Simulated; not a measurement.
K8MgNb6O24: single-point calculation (part 1 of 2)

- system: K8MgNb6O24 (defect cell, 39 atoms in the cell)
- method: DFT, HSE06, PAW, plane waves (unnamed code)

Figures and captions count atoms from 1; the log counts them from 0 in places.

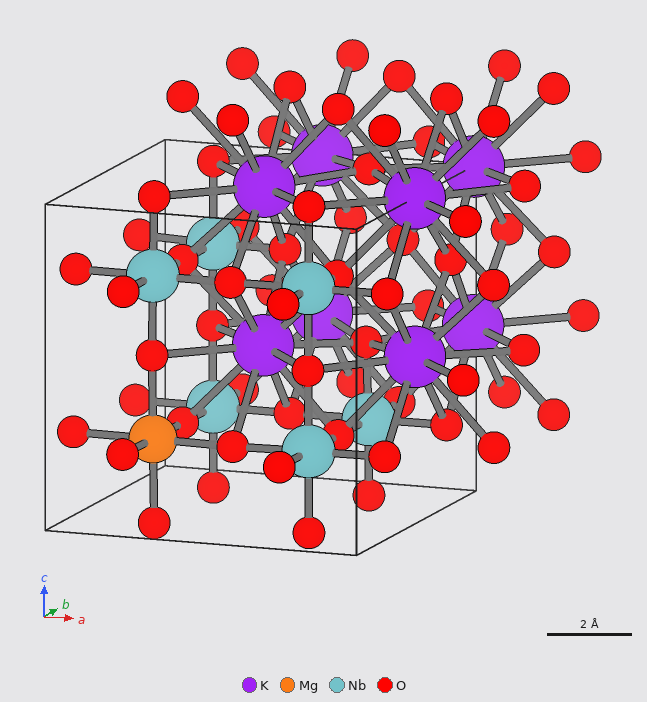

Fig. 1: The structure as given in the input (ball-and-stick view of the cell of the calculation, seen slightly off an axis; bonded neighbours outside the cell are drawn too).

The input
```yaml
crystal:
  lattice:
    - [7.972960, 0.000000, 0.000000]
    - [0.000000, 7.972960, 0.000000]
    - [0.000000, 0.000000, 7.972960]
  atoms:
    - { symbol: K, position: [0.993898, 0.994574, 0.994635] }
    - { symbol: K, position: [0.992494, 0.991936, 0.507922] }
    - { symbol: K, position: [0.991407, 0.507760, 0.993223] }
    - { symbol: K, position: [0.992019, 0.508328, 0.507254] }
    - { symbol: K, position: [0.507260, 0.993148, 0.992048] }
    - { symbol: K, position: [0.506587, 0.992419, 0.508406] }
    - { symbol: K, position: [0.507808, 0.507203, 0.992582] }
    - { symbol: K, position: [0.505137, 0.505845, 0.505840] }
    - { symbol: Mg, position: [0.249641, 0.250128, 0.250218] }
    - { symbol: Nb, position: [0.249031, 0.250685, 0.750229] }
    - { symbol: Nb, position: [0.250020, 0.750005, 0.249867] }
    - { symbol: Nb, position: [0.249527, 0.750654, 0.749872] }
    - { symbol: Nb, position: [0.749672, 0.249697, 0.250638] }
    - { symbol: Nb, position: [0.749067, 0.250165, 0.750628] }
    - { symbol: Nb, position: [0.749983, 0.749730, 0.250229] }
    - { symbol: O, position: [0.253165, 0.251384, 0.993322] }
    - { symbol: O, position: [0.248283, 0.246514, 0.507151] }
    - { symbol: O, position: [0.250578, 0.751651, 0.002409] }
    - { symbol: O, position: [0.248761, 0.749124, 0.499816] }
    - { symbol: O, position: [0.750578, 0.250941, 0.000669] }
    - { symbol: O, position: [0.748027, 0.249140, 0.498083] }
    - { symbol: O, position: [0.747704, 0.758755, 0.015073] }
    - { symbol: O, position: [0.740950, 0.752002, 0.485398] }
    - { symbol: O, position: [0.992700, 0.253453, 0.251643] }
    - { symbol: O, position: [0.001776, 0.251182, 0.751818] }
    - { symbol: O, position: [0.999964, 0.751132, 0.251005] }
    - { symbol: O, position: [0.014325, 0.747952, 0.758974] }
    - { symbol: O, position: [0.506511, 0.248677, 0.246811] }
    - { symbol: O, position: [0.499201, 0.249467, 0.749236] }
    - { symbol: O, position: [0.497412, 0.748575, 0.249211] }
    - { symbol: O, position: [0.484659, 0.741497, 0.752149] }
    - { symbol: O, position: [0.251045, 0.993156, 0.253661] }
    - { symbol: O, position: [0.250221, 0.000497, 0.751208] }
    - { symbol: O, position: [0.246199, 0.506975, 0.248823] }
    - { symbol: O, position: [0.248541, 0.497921, 0.748678] }
    - { symbol: O, position: [0.751077, 0.002286, 0.251284] }
    - { symbol: O, position: [0.758246, 0.015040, 0.748339] }
    - { symbol: O, position: [0.748591, 0.499737, 0.249470] }
    - { symbol: O, position: [0.751699, 0.485371, 0.741576] }
  symmetry: { detect: false }
kpoints:
  mp_grid: { grid: [1, 1, 1], shift: [0.25, 0.25, 0.25] }
hamiltonian:
  xc: hse06
scf:
  occupations: { method: fermi_dirac, width: 0.01 }
output:
  forces: true
  eigenvalues: true
  populations: true
  eigenstates: { kpoints: [[0.25, 0.25, 0.25]], e_range: [-6.0, 6.0], localisation: true }
  write_density: true
  write_potential: true
  elf: true
  volumetric_format: npy
```

Launched with:
```bash
dft run in.yaml --threads 8 --pin off --max-ram 13300MiB --runs-dir r --events-out ev --progress --plain
```

What the program printed
```
Pseudopotentials: kind: paw
Functional definition: HSE06
  parameter a = 0.25
  parameter omega = 0.11/bohr
  exchange = pbe_x - a*pbe_x_sr(omega) + a*exact_x_sr(omega)
  correlation = pbe_c
Crystal: 39 atoms, lattice volume = 506.826 Å³
Basis set: ecut = 420 eV, 9843 PW (Γ), exchange–correlation on 108×108×108 points (8 copies of the dense FFT grid, shifted against one another)
Bands: 191, of which v1, the nominal top of the filled ones, is band 152 counted from 1 (151 counted from 0)
Symmetry: 1 space group operations
k-points: 1
Non-local potential: K, projectors of the file, l = 0: 3, l = 1: 2, l = 2: 2
Non-local potential: Mg, projectors of the file, l = 0: 3, l = 1: 2, l = 2: 1
Non-local potential: Nb, projectors of the file, l = 0: 3, l = 1: 2, l = 2: 2, l = 3: 1
Non-local potential: O, projectors of the file, l = 0: 2, l = 1: 2, l = 2: 1
PAW form: soft (Blöchl's): semilocal exchange-correlation on the pseudo side does not see the compensation charge
PAW frozen core: K, regenerated for the run's functional, and the local potential with it (the file was generated under x = pbe(κ = 0.804, μ = 0.2195149727645171), c = pbe(β = 0.06672455060314922))
PAW frozen core: Mg, regenerated for the run's functional, and the local potential with it (the file was generated under x = pbe(κ = 0.804, μ = 0.2195149727645171), c = pbe(β = 0.06672455060314922))
PAW frozen core: Nb, regenerated for the run's functional, and the local potential with it (the file was generated under x = pbe(κ = 0.804, μ = 0.2195149727645171), c = pbe(β = 0.06672455060314922))
PAW frozen core: O, regenerated for the run's functional, and the local potential with it (the file was generated under x = pbe(κ = 0.804, μ = 0.2195149727645171), c = pbe(β = 0.06672455060314922))
PAW one-centre angular grid: K, 110 points (default); XC on 64 Gauss nodes
PAW one-centre angular grid: Mg, 110 points (default); XC on 96 Gauss nodes
PAW one-centre angular grid: Nb, 590 points (default); XC on 64 Gauss nodes
PAW one-centre angular grid: O, 110 points (default); XC on 96 Gauss nodes
Initial density: superposition of atomic densities (neutral atoms: chi_scale 0, normalization atom), corrected by the library's trained network
Initial wavefunctions: pseudopotential atomic-orbital guess
Functional: x = pbe(κ = 0.804, μ = 0.2195149727645171), c = pbe(β = 0.06672455060314922), warm-up for x = pbe(κ = 0.804, μ = 0.2195149727645171) + 0.25 (exact − pbe) at short range (hse, ω = 0.20786987370883472 Å⁻¹), c = pbe(β = 0.06672455060314922); HSE06 as pw.x's `hse` composes it (authors' and Libxc's form: `xc: wpbeh`)
SCF iter   1: F=—  HF=-55174.050074 eV  |F-HF|=—  |Δ(HF+E_count)|=         —  Δρ=2.51e-2  dr2=1.36e0  ethr=1.77e-3  ⟨swp⟩=20.0  Hψ=923  notcnv=2
preconditioner: auto → none  [insulator: Δε(μ)=0.085 eV  Ē_g=12.570 eV  σ=0.010 eV  W_gap=0.51  n_scr=146 (ndim 8)  ℏωp=25.1 eV  f_vac=0.019  D(μ)=109.09/eV (n_scr^D=2102)]
SCF iter   2: F=—  HF=-55177.119545 eV  |F-HF|=—  |Δ(HF+E_count)|=    3.07e0  Δρ=6.79e-2  dr2=5.09e1  ethr=4.48e-4  ⟨swp⟩=7.0  Hψ=514  notcnv=0  defer=4  recentre
SCF iter   3: F=—  HF=-55174.130182 eV  |F-HF|=—  |Δ(HF+E_count)|=    2.99e0  Δρ=3.15e-2  dr2=9.79e0  ethr=4.48e-4  ⟨swp⟩=10.0  Hψ=517  notcnv=0
SCF iter   4: F=—  HF=-55174.044432 eV  |F-HF|=—  |Δ(HF+E_count)|=   8.58e-2  Δρ=2.51e-2  dr2=5.19e0  ethr=4.48e-4  ⟨swp⟩=4.0  Hψ=387  notcnv=0
SCF iter   5: F=—  HF=-55174.032158 eV  |F-HF|=—  |Δ(HF+E_count)|=   1.23e-2  Δρ=2.31e-2  dr2=2.74e0  ethr=4.48e-4  ⟨swp⟩=2.0  Hψ=382  notcnv=0
SCF iter   6: F=—  HF=-55174.009438 eV  |F-HF|=—  |Δ(HF+E_count)|=   2.27e-2  Δρ=2.40e-2  dr2=3.96e0  ethr=4.48e-4  ⟨swp⟩=2.0  Hψ=382  notcnv=0
SCF iter   7: F=—  HF=-55173.927027 eV  |F-HF|=—  |Δ(HF+E_count)|=   8.24e-2  Δρ=1.96e-2  dr2=3.57e0  ethr=4.48e-4  ⟨swp⟩=2.0  Hψ=382  notcnv=0
SCF iter   8: F=—  HF=-55173.871236 eV  |F-HF|=—  |Δ(HF+E_count)|=   5.58e-2  Δρ=5.47e-3  dr2=2.60e-1  ethr=4.48e-4  ⟨swp⟩=2.0  Hψ=382  notcnv=0
SCF iter   9: F=—  HF=-55173.881571 eV  |F-HF|=—  |Δ(HF+E_count)|=   1.03e-2  Δρ=1.12e-2  dr2=1.21e0  ethr=8.54e-5  ⟨swp⟩=2.0  Hψ=375  notcnv=0  recentre
SCF iter  10: F=—  HF=-55173.869985 eV  |F-HF|=—  |Δ(HF+E_count)|=   1.16e-2  Δρ=3.98e-3  dr2=1.21e-1  ethr=8.54e-5  ⟨swp⟩=2.0  Hψ=372  notcnv=0
SCF iter  11: F=—  HF=-55173.911161 eV  |F-HF|=—  |Δ(HF+E_count)|=   4.12e-2  Δρ=1.93e-2  dr2=3.97e0  ethr=4.00e-5  ⟨swp⟩=4.0  Hψ=387  notcnv=0  recentre
SCF iter  12: F=—  HF=-55173.873197 eV  |F-HF|=—  |Δ(HF+E_count)|=   3.80e-2  Δρ=8.01e-3  dr2=4.92e-1  ethr=4.00e-5  ⟨swp⟩=5.0  Hψ=382  notcnv=0
iter 13 solved again at ethr=3.60e-6 eV; its pass at ethr=4.00e-5 eV (dr2=1.09e-2 eV) is discarded
SCF iter  13: F=—  HF=-55173.867707 eV  |F-HF|=—  |Δ(HF+E_count)|=   5.49e-3  Δρ=1.65e-3  dr2=1.11e-2  ethr=3.60e-6  ⟨swp⟩=9.0  Hψ=754  notcnv=0  defer=2
SCF iter  14: F=—  HF=-55173.869218 eV  |F-HF|=—  |Δ(HF+E_count)|=   1.51e-3  Δρ=4.90e-3  dr2=1.97e-1  ethr=3.60e-6  ⟨swp⟩=5.0  Hψ=363  notcnv=0  defer=2  recentre
SCF iter  15: F=—  HF=-55173.867136 eV  |F-HF|=—  |Δ(HF+E_count)|=   2.08e-3  Δρ=9.78e-4  dr2=7.64e-3  ethr=3.60e-6  ⟨swp⟩=14.0  Hψ=373  notcnv=0
SCF iter  16: F=—  HF=-55173.867117 eV  |F-HF|=—  |Δ(HF+E_count)|=   1.86e-5  Δρ=1.10e-3  dr2=8.99e-3  ethr=2.51e-6  ⟨swp⟩=2.0  Hψ=352  notcnv=0
SCF iter  17: F=—  HF=-55173.866994 eV  |F-HF|=—  |Δ(HF+E_count)|=   1.24e-4  Δρ=5.36e-4  dr2=9.14e-4  ethr=2.51e-6  ⟨swp⟩=2.0  Hψ=350  notcnv=0
SCF iter  18: F=—  HF=-55173.866968 eV  |F-HF|=—  |Δ(HF+E_count)|=   2.55e-5  Δρ=4.91e-4  dr2=1.94e-3  ethr=3.01e-7  ⟨swp⟩=2.0  Hψ=347  notcnv=0
SCF iter  19: F=—  HF=-55173.866945 eV  |F-HF|=—  |Δ(HF+E_count)|=   2.29e-5  Δρ=2.14e-4  dr2=2.41e-4  ethr=3.01e-7  ⟨swp⟩=2.0  Hψ=347  notcnv=0
Initial density: handed on by an earlier stage of this run
Initial wavefunctions: those handed on with the density
Functional: x = pbe(κ = 0.804, μ = 0.2195149727645171) + 0.25 (exact − pbe) at short range (hse, ω = 0.20786987370883472 Å⁻¹), c = pbe(β = 0.06672455060314922); HSE06 as pw.x's `hse` composes it (authors' and Libxc's form: `xc: wpbeh`)
Exchange kernel: α = 0.2500, screened, ω = 0.2079 Å⁻¹, Wigner–Seitz truncation, v(0) = 776.4164 eV·Å³, q-mesh 1×1×1, nearest image of the exchange supercell L = 7.97 Å, pair-density grid 40×40×40, without the augmentation charges, whose exchange is taken in its separable form (sized by the pseudopotential files, 54×54×54 at the most)
Frozen-core exchange: fock
preconditioner: auto → none  [insulator: Δε(μ)=0.041 eV  Ē_g=14.925 eV  σ=0.010 eV  W_gap=0.77  n_scr=146 (ndim 8)  ℏωp=25.1 eV  f_vac=0.019  D(μ)=40.00/eV (n_scr^D=460)]
preconditioner: auto → Kerker (q_TF=auto, 2.505 Å⁻¹)  [metal: Δε(μ)=0.020 eV  Ē_g=14.604 eV  σ=0.010 eV  W_gap=0.46  n_scr=146 (ndim 8)  ℏωp=25.1 eV  f_vac=0.019  D(μ)=78.95/eV (n_scr^D=1308)]
hybrid outer 1: dexx = +2.768e-1 eV, tail = 1.71e0 eV
preconditioner: auto → none  [insulator: Δε(μ)=0.204 eV  Ē_g=14.735 eV  σ=0.010 eV  W_gap=1.00  n_scr=146 (ndim 8)  ℏωp=25.1 eV  f_vac=0.020  D(μ)=0.01/eV (n_scr^D=0)]
hybrid outer 2: dexx = +1.163e-1 eV, tail = 9.47e-1 eV, Δε = 1.86e-1 eV (about 4.95e-1 eV left of the loop's levels), ΔF = 1.14e-1 eV/Å (tail 1.28e0)
preconditioner: auto → none  [insulator: Δε(μ)=0.338 eV  Ē_g=14.722 eV  σ=0.010 eV  W_gap=1.00  n_scr=146 (ndim 8)  ℏωp=25.1 eV  f_vac=0.020  D(μ)=0.00/eV (n_scr^D=0)]
hybrid outer 3: dexx = +8.002e-2 eV, tail = 4.91e-1 eV, Δε = 1.85e-1 eV (about 1.12e-1 eV left of the loop's levels), ΔF = 1.00e-1 eV/Å (tail 5.20e-1)
preconditioner: auto → none  [insulator: Δε(μ)=0.409 eV  Ē_g=14.722 eV  σ=0.010 eV  W_gap=1.00  n_scr=146 (ndim 8)  ℏωp=25.1 eV  f_vac=0.020  D(μ)=0.00/eV (n_scr^D=0)]
Mixer restart at iter 12: flushing history
Mixer restart at iter 32: flushing history
hybrid outer 4: dexx = +1.150e-2 eV, tail = 2.49e-3 eV, Δε = 3.84e-2 eV (about 2.21e-2 eV left of the loop's levels), ΔF = 7.15e-2 eV/Å (tail 4.11e-2)
preconditioner: auto → none  [insulator: Δε(μ)=0.461 eV  Ē_g=14.722 eV  σ=0.010 eV  W_gap=1.00  n_scr=146 (ndim 8)  ℏωp=25.1 eV  f_vac=0.020  D(μ)=0.00/eV (n_scr^D=0)]
SCF iter   5: F=—  HF=-55182.719859 eV  |F-HF|=—  |Δ(HF+E_count)|=   7.42e-9  Δρ=1.26e-6  dr2=2.20e-8  ethr=2.63e-11  ⟨swp⟩=2.0  Hψ=343  notcnv=0
SCF iter   6: F=—  HF=-55182.719859 eV  |F-HF|=—  |Δ(HF+E_count)|=  6.55e-10  Δρ=5.37e-7  dr2=1.43e-8  ethr=5.33e-12 (applied; sched 2.21e-12)  ⟨swp⟩=2.0  Hψ=343  notcnv=0
SCF iter   7: F=—  HF=-55182.719859 eV  |F-HF|=—  |Δ(HF+E_count)|=   4.60e-8  Δρ=2.51e-6  dr2=3.74e-8  ethr=6.40e-12 (applied; sched 1.00e-12)  ⟨swp⟩=4.0  Hψ=412  notcnv=0
SCF iter   8: F=—  HF=-55182.719859 eV  |F-HF|=—  |Δ(HF+E_count)|=   3.07e-9  Δρ=9.90e-7  dr2=8.46e-9  ethr=5.33e-12 (applied; sched 1.00e-12)  ⟨swp⟩=2.0  Hψ=343  notcnv=0
SCF iter   9: F=—  HF=-55182.719859 eV  |F-HF|=—  |Δ(HF+E_count)|=  2.18e-10  Δρ=6.99e-7  dr2=8.33e-9  ethr=5.33e-12 (applied; sched 1.00e-12)  ⟨swp⟩=2.0  Hψ=343  notcnv=0
SCF iter  10: F=—  HF=-55182.719859 eV  |F-HF|=—  |Δ(HF+E_count)|=  2.69e-10  Δρ=3.26e-7  dr2=5.30e-9  ethr=5.33e-12 (applied; sched 1.00e-12)  ⟨swp⟩=2.0  Hψ=343  notcnv=0
SCF iter  11: F=—  HF=-55182.719859 eV  |F-HF|=—  |Δ(HF+E_count)|=   1.01e-8  Δρ=1.54e-6  dr2=1.40e-8  ethr=5.33e-12 (applied; sched 1.00e-12)  ⟨swp⟩=2.0  Hψ=343  notcnv=0
```

Time and hardware: a run of the HSE06 single point behind this (39 atoms in its input) took 74 s (wall time) on 8 threads of Intel Xeon 6975P-C. The host was shared, and the unnamed code was a development build.
